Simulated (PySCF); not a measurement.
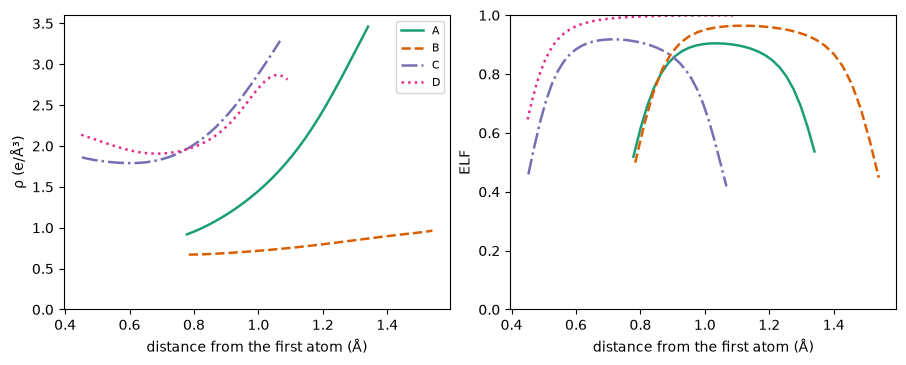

Figure 1: CH₉NPSi₂ (SMILES CN([SiH2])[SiH2]P) (doublet). Electron density and ELF along straight lines between neighbouring atoms. The curves leave out the atomic cores.

Geometry: GFN2-xTB.

All numbers below come from PySCF 2.14.0, density-fitted response routines, UKS B3LYP, pcH-1 on C H N P Si, non-relativistic, mean-field spin-orbit, GIAO.

```xyz
14

C    -1.0471   -0.3585   -1.0468
N    -0.4476    0.4282    0.0094
Si   -1.2843    1.8560    0.5421
Si    0.8577   -0.2224    0.9389
P     2.0120   -1.6163   -0.3810
H    -1.8894   -0.9502   -0.6758
H    -1.4110    0.2903   -1.8444
H    -0.3095   -1.0446   -1.4701
H    -2.0502    1.5994    1.7584
H    -2.0955    2.3359   -0.5734
H     1.5945    0.9495    1.4165
H     0.4148   -1.0332    2.0849
H     2.5192   -0.6257   -1.2017
H     3.1358   -1.6089    0.4207
```

> Which curve belongs to which contact (C–H, C–N, Si–N and Si–P)? The first atom named is at distance zero.

Curve A: Si–N (1.73 Å): ρ is about 1.1 e/Å³ halfway; the ELF peaks at about 0.90 between the atoms: a polar covalent bond. Curve B: Si–P (2.24 Å): the density is about 0.76 e/Å³ at the midpoint; the ELF peaks at about 0.95 between the atoms: a covalent bond. Curve C: C–N (1.45 Å): ρ at the midpoint is about 1.9 e/Å³; the ELF peaks at about 0.90 between the atoms; a shared electron pair. Curve D: C–H (1.09 Å): the density is about 2 e/Å³ at the midpoint; the ELF climbs to about 1 towards the hydrogen, as it does in any bond to H (an ordinary covalent bond to hydrogen).

Time and hardware: the PySCF run behind this (14 atoms in its input) took 59 s of wall time on one thread of Arm Neoverse V1, with a peak memory of 0.93 GiB. The host was shared with other jobs, which can slow a run.
